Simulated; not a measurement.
**Zn2SnN2: a closer look at a trial structure**

Aim: for this structure of Zn2SnN2, see whether it has a gap, which orbitals make up the states near it and how charge is shared.

Computed with an electronic-structure code (DFT PBE, scalar-relativistic, plane waves, PAW, unless a step's input says otherwise).

1 further run of the same task is left out (set aside as unsound or not needed).

## 1. The structure to begin with

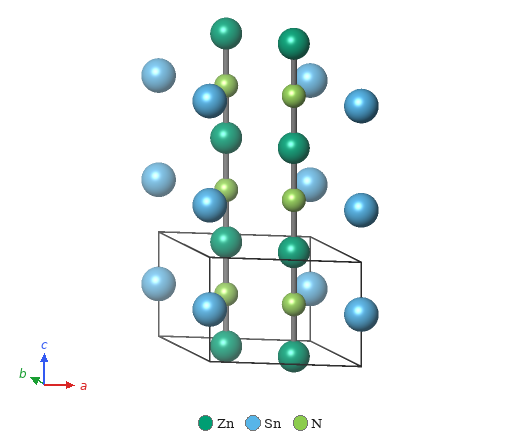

Start, viewed slightly off an axis; zinc teal, tin blue, nitrogen green. 1×1×3 cells are drawn. Atoms on the faces are drawn again on the opposite ones.

As a file:

```cif
data_structure
_symmetry_space_group_name_H-M 'P 1'
_symmetry_Int_Tables_number 1
_cell_length_a 5.1824
_cell_length_b 5.1824
_cell_length_c 3.5549
_cell_angle_alpha 90.000
_cell_angle_beta 90.000
_cell_angle_gamma 120.000
_cell_volume 82.68
loop_
_atom_site_label
_atom_site_type_symbol
_atom_site_fract_x
_atom_site_fract_y
_atom_site_fract_z
_atom_site_occupancy
Zn1 Zn 0.33333 0.66667 0.00000 1
Zn2 Zn 0.66667 0.33333 0.00000 1
Sn1 Sn 0.00000 0.00000 0.50000 1
N1 N 0.33333 0.66667 0.50000 1
N2 N 0.66667 0.33333 0.50000 1
```

The cell was relaxed beforehand at this level, from a generated guess; it is a trial structure. At a tolerance of 0.05 Å it has space group P6/mmm (No. 191); it has 16.54 Å³/atom, an uncorrected energy of +0.83 eV/atom over the elements.

## 2. Static run: bands, density of states and charges

Contents of input.yaml:

```yaml
crystal:
  lattice:
    - [5.1823850425, 0.0, 0.0]
    - [-2.5911925212, 4.488077099, 0.0]
    - [0.0, 0.0, 3.5548868589]
  atoms:
    - { symbol: Zn, position: [0.3333333333, 0.6666666667, 0.0] }
    - { symbol: Zn, position: [0.6666666667, 0.3333333333, 0.0] }
    - { symbol: Sn, position: [0.0, 0.0, 0.5] }
    - { symbol: "N", position: [0.3333333333, 0.6666666667, 0.5] }
    - { symbol: "N", position: [0.6666666667, 0.3333333333, 0.5] }
basis:
  ecutwfc: 420
kpoints:
  mp_grid: { grid: [12, 12, 10] }
  band_path:
    path:
      - [[0.0, 0.0, 0.0], [0.5, 0.0, 0.0], [0.33333333, 0.33333333, 0.0], [0.0, 0.0, 0.0], [0.0, 0.0, 0.5], [0.5, 0.0, 0.5], [0.33333333, 0.33333333, 0.5], [0.0, 0.0, 0.5]]
      - [[0.5, 0.0, 0.5], [0.5, 0.0, 0.0]]
      - [[0.33333333, 0.33333333, 0.5], [0.33333333, 0.33333333, 0.0]]
    npoints: 14
hamiltonian:
  xc: pbe
scf:
  occupations: { method: gaussian, width: 0.1 }
  n_extra_bands: 12
output:
  forces: true
  stress: true
  eigenvalues: true
  populations: true
  dos: { projected: true, de: 0.02, nscf_kmesh: { grid: [15, 15, 12] } }
  bader: true
  write_density: true
  write_potential: true
  elf: true
  volumetric_format: npy
```

Started as:

```bash
> dft run input.yaml --threads 1 --pin off --max-ram 2560MiB --backend cpu --events-out ev --progress --plain --runs-dir out
```

What it wrote:

```text
Warning: RAYON_NUM_THREADS=1 ignored (pool sized by the plan → 1); use --threads N
scf.n_extra_bands = 12 over 24 filled bands (N_el = 48.0): the run solves 36 bands
Engine: dft, x86_64-unknown-linux-gnu
Pseudopotentials: kind: paw
Pseudopotential: Zn, paw, valence charge 12, recommended cutoff 420 eV (normal), Zn.paw
Pseudopotential: Sn, paw, valence charge 14, recommended cutoff 420 eV (normal), Sn.paw
Pseudopotential: N, paw, valence charge 5, recommended cutoff 420 eV (normal), N.paw
Functional definition: PBE
  parameter kappa = 0.804
  parameter beta = 0.06672455060314922
  exchange = pbe_x(kappa = kappa, mu = beta*pi^2/3)
  correlation = pbe_c(beta = beta)
Crystal: 5 atoms, lattice volume = 82.683 Å³
Basis set: ecut = 420 eV, 1613 PW (Γ), exchange–correlation on 72×72×48 points (8 copies of the dense FFT grid, shifted against one another)
Bands: 36, of which v1, the nominal top of the filled ones, is band 24 counted from 1 (23 counted from 0)
Symmetry: 24 space group operations
Space group: P6/mmm (ITA 191), of the structure as read, at distance tolerance 4.4e-5 Å
k-points: 114 of 1440
Non-local potential: Zn, projectors of the file, l = 0: 2, l = 1: 2, l = 2: 3, l = 3: 1
Non-local potential: Sn, projectors of the file, l = 0: 2, l = 1: 2, l = 2: 2, l = 3: 2
Non-local potential: N, projectors of the file, l = 0: 2, l = 1: 2, l = 2: 1
PAW form: soft (Blöchl's): semilocal exchange-correlation on the pseudo side does not see the compensation charge
PAW one-centre angular grid: Zn, 590 points (default); XC on 64 Gauss nodes
PAW one-centre angular grid: Sn, 590 points (default); XC on 64 Gauss nodes
PAW one-centre angular grid: N, 110 points (default); XC on 64 Gauss nodes
Initial density: superposition of atomic densities (neutral atoms: chi_scale 0, normalization atom), corrected by the library's trained network
Initial wavefunctions: pseudopotential atomic-orbital guess
Functional: x = pbe(κ = 0.804, μ = 0.2195149727645171), c = pbe(β = 0.06672455060314922)
SCF iter   1: F=—  HF=-13426.199970 eV  |F-HF|=—  |Δ(HF+E_count)|=         —  Δρ=1.01e-2  dr2=1.74e-1  ethr=1.77e-3  ⟨swp⟩=6.6  Hψ=20067  notcnv=0  defer=236
preconditioner: auto → Kerker (q_TF=auto, 2.492 Å⁻¹)  [metal: Δε(μ)=0.025 eV  Ē_g=16.304 eV  σ=0.100 eV  W_gap=0.14  n_scr=26 (ndim 8)  ℏωp=28.3 eV  f_vac=0.000  D(μ)=2.59/eV (n_scr^D=20)]
SCF iter   2: F=—  HF=-13426.180910 eV  |F-HF|=—  |Δ(HF+E_count)|=   1.91e-2  Δρ=5.41e-3  dr2=6.23e-2  ethr=3.62e-4  ⟨swp⟩=1.0  Hψ=5016  notcnv=0  defer=308
SCF iter   3: F=—  HF=-13426.172295 eV  |F-HF|=—  |Δ(HF+E_count)|=   8.61e-3  Δρ=2.51e-3  dr2=5.42e-3  ethr=1.30e-4  ⟨swp⟩=2.7  Hψ=5334  notcnv=0  defer=308
SCF iter   4: F=—  HF=-13426.170407 eV  |F-HF|=—  |Δ(HF+E_count)|=   1.89e-3  Δρ=1.01e-3  dr2=9.77e-4  ethr=1.13e-5  ⟨swp⟩=2.0  Hψ=4902  notcnv=0  defer=308
SCF iter   5: F=—  HF=-13426.170202 eV  |F-HF|=—  |Δ(HF+E_count)|=   2.05e-4  Δρ=2.69e-4  dr2=6.46e-5  ethr=2.04e-6  ⟨swp⟩=2.0  Hψ=6702  notcnv=0  defer=391
SCF iter   6: F=—  HF=-13426.171291 eV  |F-HF|=—  |Δ(HF+E_count)|=   1.09e-3  Δρ=1.15e-4  dr2=8.20e-6  ethr=1.35e-7  ⟨swp⟩=2.0  Hψ=6077  notcnv=0  defer=398
SCF iter   7: F=—  HF=-13426.171294 eV  |F-HF|=—  |Δ(HF+E_count)|=   2.35e-6  Δρ=3.43e-5  dr2=1.03e-6  ethr=1.71e-8  ⟨swp⟩=2.2  Hψ=4983  notcnv=0  defer=399
SCF iter   8: F=-13426.171294 eV  HF=-13426.171294 eV  |F-HF|=5.98e-10  |Δ(HF+E_count)|=   3.79e-9  Δρ=5.76e-6  dr2=3.53e-8  ethr=2.08e-10  ⟨swp⟩=12.2  Hψ=32147  notcnv=0
SCF 1 converged in 8 iterations: F = -13426.171294 eV  dr2 = 3.53e-8
NSCF: frozen V_eff on 129 k-points
NSCF: frozen V_eff on 189 k-points
SCF converged after 8 iterations
Free energy (F): -13426.171294 eV
Harris-Foulkes:  -13426.171294 eV  (|F-HF|=5.98e-10)
Internal energy: -13426.159209 eV  (E = F + TS)
E sigma→0 (E₀):  -13426.165252 eV
Entropy (-TS):   -0.012084 eV (-2.417 meV/atom)
Fermi energy:    8.088839 eV
--- Per-component energies (eV) ---
  E_band       = -70.323438
  E_kinetic    = 697.901439
  E_local      = -4811.952131  (includes V_loc(G=0)·N_el)
  E_nonlocal   = 1278.048207
  E_hartree    = 2138.852153
  E_xc         = -775.254725
  E_vxc        = -349.637544  (∫ρ·V_xc dr)
  E_paw        = -8031.800219  (= ΣΔE_a)
  E_vpaw       = -1162.389074  (= ΣTr[D̂ρ^β])
  E_aug_tail   = -0.000540  (compensation charges beyond the density's cutoff)
  E_ewald      = -3921.953393
  E_smearing   = -0.012084  (= −TS)
  E_closure    = -0.000000  (closes the sum)
  Σ components = -13426.171294   (vs F -13426.171294, Δ=0.00e0)
--- Forces (eV/Å), atoms counted from 1 ---
  atom   1  Zn    -0.00000000    -0.00000000     0.00000000
  atom   2  Zn     0.00000000     0.00000000     0.00000000
  atom   3  Sn    -0.00000000     0.00000000     0.00000000
  atom   4  N      0.00000000    -0.00000000     0.00000000
  atom   5  N     -0.00000000     0.00000000     0.00000000
  max |Σ_I F_I| component: 3.82e-17 eV/Å
--- Stress (GPa, compression-positive) ---
        0.012710       0.000000       0.000000
        0.000000       0.012710       0.000000
        0.000000       0.000000       0.032644
  P = ⅓ Tr σ = 0.0194 GPa (0.194 kbar)
--- Band table (eV; the first three rows and the last of 114) ---
  k-point 0: bands = ["-13.2679", "-13.2679", "-13.2678", "-13.2361", "-13.2361", "-6.9589", "-5.9969", "0.0858", "0.8884", "0.8884", "0.9298", "0.9298", "0.9375", "0.9375", "1.0623", "1.0623", "2.1765", "2.7316", "4.3045", "4.7983", "4.7983", "5.1230", "5.6823", "5.6823", "9.3467", "10.8372", "10.8372", "12.8807", "13.7371", "13.7371", "14.3944", "17.3569", "18.6153", "18.6153", "21.0898", "21.0898"]
  k-point 1: bands = ["-13.2677", "-13.2677", "-13.2596", "-13.2387", "-13.2387", "-6.8758", "-5.9129", "0.1312", "0.8585", "0.8585", "0.9116", "0.9116", "0.9266", "0.9266", "1.0315", "1.0315", "1.8775", "2.5225", "4.0078", "4.9535", "4.9535", "5.1602", "5.8037", "5.8037", "9.8634", "10.9053", "10.9053", "12.2249", "13.4533", "13.4533", "14.7839", "17.4568", "17.4568", "18.2649", "21.1349", "21.1349"]
  k-point 2: bands = ["-13.2670", "-13.2670", "-13.2456", "-13.2456", "-13.2380", "-6.6402", "-5.6734", "0.1945", "0.7307", "0.7307", "0.8904", "0.8904", "0.9061", "0.9061", "0.9835", "0.9835", "1.1428", "1.8993", "3.6465", "5.2282", "5.3740", "5.3740", "6.1377", "6.1377", "10.0430", "11.0951", "11.0951", "12.0341", "12.7240", "12.7240", "15.7644", "15.7644", "15.8171", "20.0076", "20.9521", "20.9521"]
  k-point 113: bands = ["-13.2650", "-13.2650", "-13.2642", "-13.2642", "-13.1782", "-5.3096", "-5.3096", "-0.8046", "-0.8046", "0.1048", "0.5769", "0.5769", "0.7463", "0.7787", "0.9244", "0.9244", "1.1613", "2.7322", "3.3768", "3.3768", "5.4767", "6.8337", "6.8337", "7.6918", "8.5744", "11.5057", "11.5057", "12.0864", "12.0864", "12.3275", "16.9563", "16.9563", "18.8068", "18.8068", "18.8961", "20.6450"]
--- Löwdin populations: 5 sites ---
  site symbol       q [e]
     0     Zn     10.6375
     1     Zn     10.6375
     2     Sn     13.9317
     3      N      6.2019
     4      N      6.2019
  spilling = 0.008114 (of n_electrons = 48.000000)
--- Bader charges: 5 sites ---
  site symbol  charge [e]  shift [e]
     0     Zn      0.8845     0.0193
     1     Zn      0.8845     0.0193
     2     Sn      0.6084     0.0000
     3      N     -1.1887     0.0193
     4      N     -1.1887     0.0193
  estimated error of the sums over rays = 2.3e-4 e
```

Wall time 94 s (1 thread of Intel Xeon Platinum 8259CL at 2.50GHz (Skylake/Cascade Lake), shared host); peak memory 0.68 GiB.

By site:

```
atom  Löwdin electrons  Bader charge (e)  Bader volume (Å³)
 Zn1             10.64             +0.88               13.9
 Zn2             10.64             +0.88               13.9
 Sn3             13.93             +0.61               26.6
  N4              6.20             -1.19               14.2
  N5              6.20             -1.19               14.2
```

The Löwdin counts miss 0.39 of the 48 electrons, which the atomic orbitals do not span, so they are no charges.

bands.tsv at the labelled points (eV, zero at the Fermi level; the bands nearest the Fermi level):

```
point  band 21  band 22  band 23  band 24  band 25  band 26  band 27  band 28
    Γ    -3.29    -2.97    -2.41    -2.41     1.26     2.75     2.75     4.79
    M    -3.23    -1.97    -1.36    -0.80     0.84     2.64     2.71     4.49
    K    -2.92    -2.92    -1.96    -0.54     1.55     1.55     4.35     4.35
    Γ    -3.29    -2.97    -2.41    -2.41     1.26     2.75     2.75     4.79
    A    -1.32    -1.32    -0.87    -0.87    -0.33     2.57     2.57     4.08
    L    -2.13    -1.70    -0.51     0.04     0.32     1.24     3.22     4.22
    H    -2.61    -1.25    -1.25    -0.40     0.49     3.42     3.42     4.00
    A    -1.32    -1.32    -0.87    -0.87    -0.33     2.57     2.57     4.08
    L    -2.13    -1.70    -0.51     0.04     0.32     1.24     3.22     4.22
    M    -3.23    -1.97    -1.36    -0.80     0.84     2.64     2.71     4.49
    H    -2.61    -1.25    -1.25    -0.40     0.49     3.42     3.42     4.00
    K    -2.92    -2.92    -1.96    -0.54     1.55     1.55     4.35     4.35
```

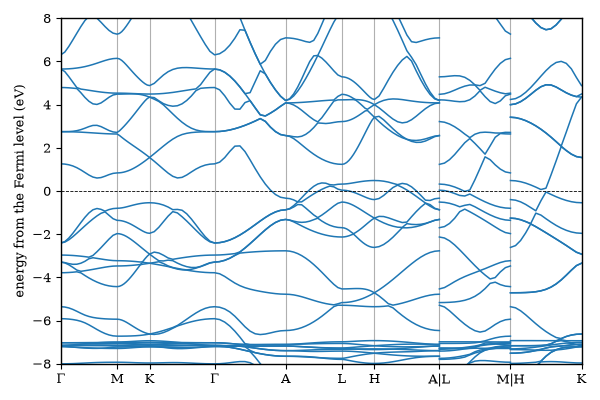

Bands along the path. Deeper bands lie below the window drawn.

Counts of states by energy window (eV from the Fermi level), total and by projection:

```
from  to  total  Zn 4s  Zn 3d  Sn 5s  Sn 5p  N 2p
  -8  -7  16.36   0.10  14.98   0.46   0.10  0.64
  -7  -6   3.27   0.17   2.15   0.42   0.16  0.23
  -6  -5   1.06   0.18   0.26   0.39   0.05  0.16
  -5  -4   1.79   0.36   0.22   0.21   0.12  0.80
  -4  -3   2.51   0.25   0.20   0.04   0.22  1.70
  -3  -2   1.94   0.04   0.17   0.04   0.36  1.24
  -2  -1   2.42   0.01   0.14   0.08   0.52  1.55
  -1   0   2.75   0.01   0.10   0.09   0.38  2.07
   0   1   1.36   0.05   0.06   0.07   0.31  0.79
   1   2   1.06   0.12   0.03   0.04   0.36  0.20
   2   3   3.13   0.19   0.05   0.02   1.17  0.79
   3   4   1.25   0.10   0.01   0.00   0.53  0.20
   4   5   3.43   0.76   0.03   0.00   1.30  0.38
   5   6   1.83   0.32   0.03   0.00   0.15  0.21
```

A further 16 or so states lie below the table's range.

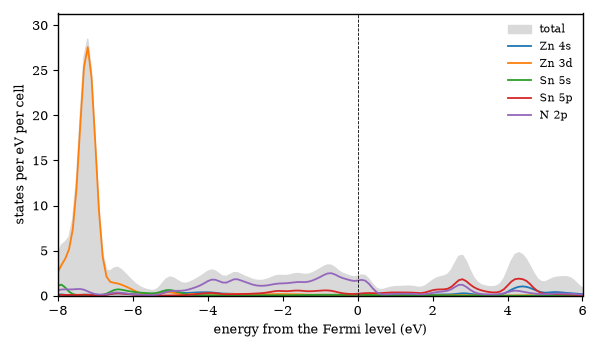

Total and projected density of states, smoothed over about 0.40 eV.

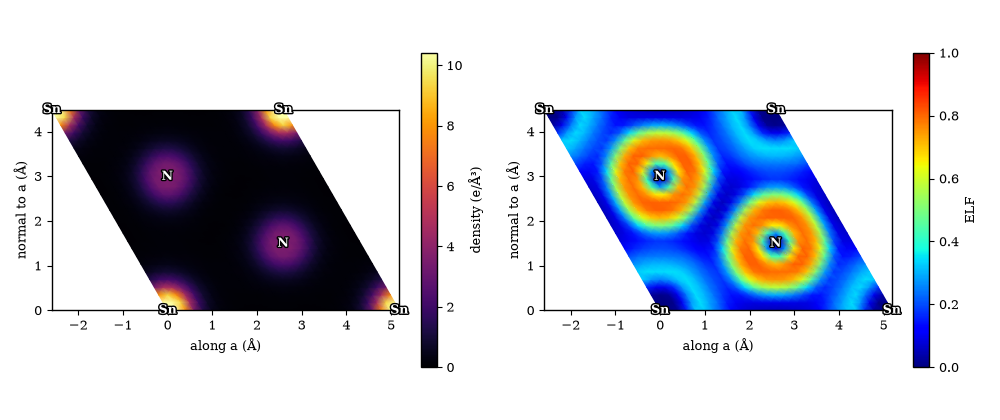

Density (left) and ELF (right) in a lattice plane of the grid's cell (edges 5.18 and 5.18 Å, at 0.500 of the third edge), which holds Sn and N. Only atoms in the plane are labelled; the density scale stops at 10.41 e/Å³. Both are smooth fields of the valence electrons: close to the nuclei they are not physical.

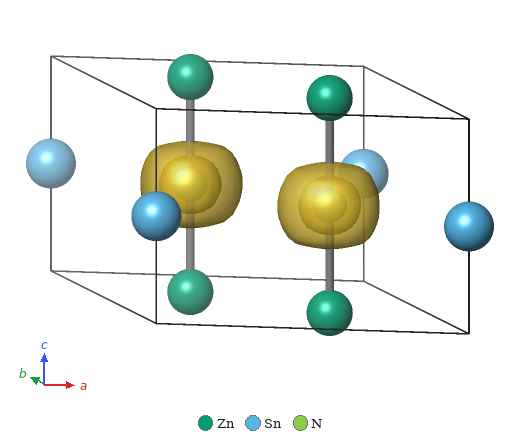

Surface of ELF = 0.76, drawn in one cell.

Maxima of ELF outside the ion cores: 0.83 in the shell around N, 0.6 Å from N; 0.82 beside N, off the lines to its neighbours, 0.7 Å from N; 0.53 beside Sn, off the lines to its neighbours, 1.4 Å from Sn.

## 3. Variant: ecutwfc 33.1 Ry, occupations.width 0.15

Contents of input.yaml:

```yaml
crystal:
  lattice:
    - [5.1823850425, 0.0, 0.0]
    - [-2.5911925212, 4.488077099, 0.0]
    - [0.0, 0.0, 3.5548868589]
  atoms:
    - { symbol: Zn, position: [0.3333333333, 0.6666666667, 0.0] }
    - { symbol: Zn, position: [0.6666666667, 0.3333333333, 0.0] }
    - { symbol: Sn, position: [0.0, 0.0, 0.5] }
    - { symbol: "N", position: [0.3333333333, 0.6666666667, 0.5] }
    - { symbol: "N", position: [0.6666666667, 0.3333333333, 0.5] }
basis:
  ecutwfc: "33.1 Ry"
kpoints:
  mp_grid: { grid: [12, 12, 10] }
hamiltonian:
  xc: pbe
scf:
  occupations: { method: gaussian, width: 0.15 }
output:
  forces: true
  eigenvalues: true
  stress: true
```

Started as:

```bash
> dft run input.yaml --threads 1 --pin off --max-ram 2560MiB --backend cpu --events-out ev --progress --plain --runs-dir out
```

What it wrote, shortened:

```text
Warning: RAYON_NUM_THREADS=1 ignored (pool sized by the plan → 1); use --threads N
[...]
Pseudopotentials: kind: paw
Pseudopotential: Zn, paw, valence charge 12, recommended cutoff 420 eV (normal), Zn.paw
Pseudopotential: Sn, paw, valence charge 14, recommended cutoff 420 eV (normal), Sn.paw
Pseudopotential: N, paw, valence charge 5, recommended cutoff 420 eV (normal), N.paw
Functional definition: PBE
[...]
Crystal: 5 atoms, lattice volume = 82.683 Å³
Basis set: ecut = 450.3484423711014 eV, 1759 PW (Γ), exchange–correlation on 72×72×50 points (8 copies of the dense FFT grid, shifted against one another)
Bands: 29, of which v1, the nominal top of the filled ones, is band 24 counted from 1 (23 counted from 0)
Symmetry: 24 space group operations
Space group: P6/mmm (ITA 191), of the structure as read, at distance tolerance 4.4e-5 Å
k-points: 114 of 1440
[...]
SCF iter   1: F=—  HF=-13426.218735 eV  |F-HF|=—  |Δ(HF+E_count)|=         —  Δρ=1.00e-2  dr2=1.75e-1  ethr=1.77e-3  ⟨swp⟩=5.9  Hψ=14996  notcnv=0
[...]
SCF iter   8: F=-13426.188460 eV  HF=-13426.188460 eV  |F-HF|=1.80e-8  |Δ(HF+E_count)|=   1.20e-7  Δρ=7.79e-6  dr2=5.59e-8  ethr=2.08e-10  ⟨swp⟩=7.5  Hψ=15123  notcnv=0
[...]
SCF converged after 8 iterations
Free energy (F): -13426.188460 eV
[...]
E sigma→0 (E₀):  -13426.174744 eV
Entropy (-TS):   -0.027433 eV (-5.487 meV/atom)
Fermi energy:    8.088368 eV
[...]
--- Forces (eV/Å), atoms counted from 1 ---
  atom   1  Zn    -0.00000000     0.00000000     0.00000000
  atom   2  Zn     0.00000000     0.00000000     0.00000000
  atom   3  Sn     0.00000000     0.00000000     0.00000000
  atom   4  N      0.00000000     0.00000000     0.00000000
  atom   5  N     -0.00000000     0.00000000     0.00000000
[...]
--- Stress (GPa, compression-positive) ---
        0.006159       0.000000       0.000000
        0.000000       0.006159       0.000000
        0.000000       0.000000       0.080928
  P = ⅓ Tr σ = 0.0311 GPa (0.311 kbar)
--- Band table (eV; the first three rows and the last of 114) ---
[... band rows left out ...]
[...]
```

Wall time 17 s (1 thread of Intel Xeon Platinum 8259CL at 2.50GHz (Skylake/Cascade Lake), shared host); peak memory 0.56 GiB.

```
    run     ending        energy change  pressure (GPa)  gap (eV)  force (eV/Å)  cycles  time
 step 2  converged                    0             0.0      0.00          0.00       8  94 s
variant  converged  -1.9 meV/atom (σ→0)             0.0      0.00          0.00       8  17 s
```

Changing the cutoff and smearing moves the energy by -1.9 meV/atom (σ→0 values). More than one kind of setting changed, and this run alone doesn't tell their shares apart.

## 4. Summary of results

| quantity | value |
| --- | --- |
| gap | none (metal) |
| states at the Fermi level | 1.82 per eV per cell |
| Bader charges | Zn +0.88, Sn +0.61, N -1.19 e |

In words: Bands cross the Fermi level: a metal at this level of theory. Of the projected weight within 0.25 eV of the Fermi level, the largest part is N 2p (79 %). Charge transfer between the atoms is strong (Bader charges up to 1.2 e).
